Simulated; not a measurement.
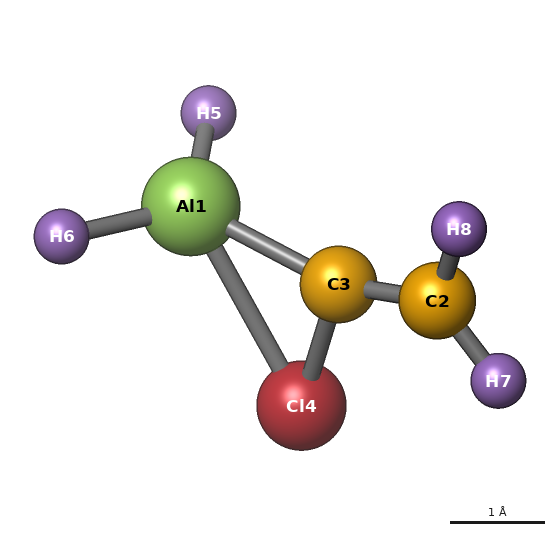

Numbered structure. Computed geometry: PBE0-D4/def2-TZVP optimisation. No frequency run is at hand to confirm it as a minimum.

Describe the coordination of atom 2.

Answer. C2 has 3 neighbours (C3 at 1.32, H7 at 1.08, H8 at 1.09 Å); the arrangement is trigonal planar.

Which bond is the longest?

Answer. Al1–Cl4, 2.497 Å.

What is the dihedral angle Cl4–Al1–C3–C2?

Answer. 180° in size, that is anti.

Timing: the PBE0-D4/def2-TZVP run behind this (8 atoms in its input) took 30 s on 2 threads of Arm Neoverse V1. The host was shared with other jobs. The program was a development build.
